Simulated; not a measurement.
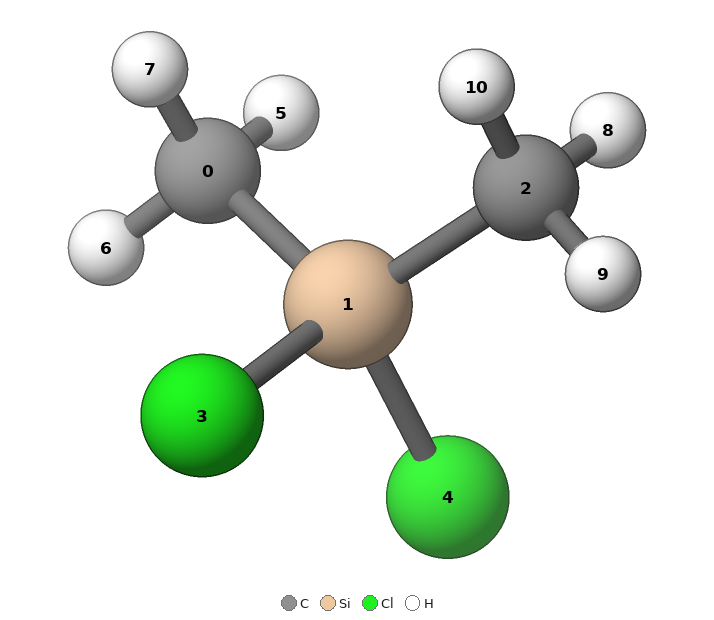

The picture shows the input geometry. Atoms are numbered from 0, in the order of the input.

Input:

```yaml
crystal:
  periodic: [false, false, false]
  atoms:
    - {symbol: C, position_ang: [-1.467869, 0.257201, 0.573451]}
    - {symbol: Si, position_ang: [0.057997, 0.400378, -0.463684]}
    - {symbol: C, position_ang: [1.415697, -0.766983, 0.003571]}
    - {symbol: Cl, position_ang: [-0.449923, 0.064359, -2.429673]}
    - {symbol: Cl, position_ang: [0.769913, 2.326344, -0.322747]}
    - {symbol: H, position_ang: [-1.233688, 0.459249, 1.621465]}
    - {symbol: H, position_ang: [-2.223196, 0.972423, 0.243270]}
    - {symbol: H, position_ang: [-1.885812, -0.749377, 0.495227]}
    - {symbol: H, position_ang: [1.726746, -0.591986, 1.036348]}
    - {symbol: H, position_ang: [2.280789, -0.627536, -0.647003]}
    - {symbol: H, position_ang: [1.074845, -1.800971, -0.089625]}
basis:
  gaussian: {orbitals: "6-31G*"}
hamiltonian: {xc: {name: revPBE}, dispersion: d3bj}
md: {timestep: 0.5 fs, n_steps: 50, ensemble: nvt_langevin, temperature: 300, initial_velocities: maxwell_boltzmann, friction: 0.01, seed: 762}
```

Command:

```sh
dft run in.yaml --threads 4 --pin off --events-out ev --progress --plain --max-ram 10444MiB
```

Output (its end):

```
mean field -35089.88953244 eV, -1289.5296555357 hartree, gradient 2.4e-5 eV, S^2 0.000000; 1 other end points of the search recorded, 0 dependent functions left out
the calculation of the forces begins
reference -35089.88956848 eV, -1289.5296568603 hartree; 33, 33 occupied and 66, 66 virtual orbitals, 1258 factors
md step    50: t =    25.00 fs  T =   162.4 K  F+E_penalty+E_count = -35090.60151610 eV  E_kin = 0.230882 eV  (28 SCF iters)
Total energy: -35090.60155214 eV, -1289.5558217771 hartree
Atom 0 at    -1.551881     0.421895     0.627366 Å, force     1.783643     0.042792    -0.412391 eV/Å
Atom 1 at     0.053609     0.408851    -0.426814 Å, force    -0.248896    -0.112888     0.440494 eV/Å
Atom 2 at     1.417319    -0.846858    -0.002477 Å, force    -1.235832    -0.207766     0.288748 eV/Å
Atom 3 at    -0.396618    -0.039993    -2.438670 Å, force    -0.055115     0.121651     0.252153 eV/Å
Atom 4 at     0.716874     2.410367    -0.337168 Å, force     0.081673    -0.334023    -0.038966 eV/Å
Atom 5 at    -1.323017     0.689768     1.655345 Å, force     0.187947     0.263729     0.467018 eV/Å
Atom 6 at    -2.158278     1.176917     0.182597 Å, force    -0.916365     0.918000    -0.372294 eV/Å
Atom 7 at    -2.073337    -0.505469     0.637339 Å, force    -0.613082    -1.236637    -0.159779 eV/Å
Atom 8 at     1.797766    -0.893852     1.024220 Å, force     0.087737     0.392994     0.134367 eV/Å
Atom 9 at     2.195858    -0.715043    -0.722177 Å, force     1.116601     0.242320    -0.578187 eV/Å
Atom 10 at     0.997716    -1.843607    -0.217499 Å, force    -0.188310    -0.090172    -0.021163 eV/Å
Dipole moment:    -0.050234    -0.393064     0.452586 e Å
```

Self-consistency was reached.

Timing: a run of the calculation behind this (11 atoms in its input) took 64 s (wall time) on 4 threads of Arm Neoverse V1. The host was shared with other jobs. The program was a development build.
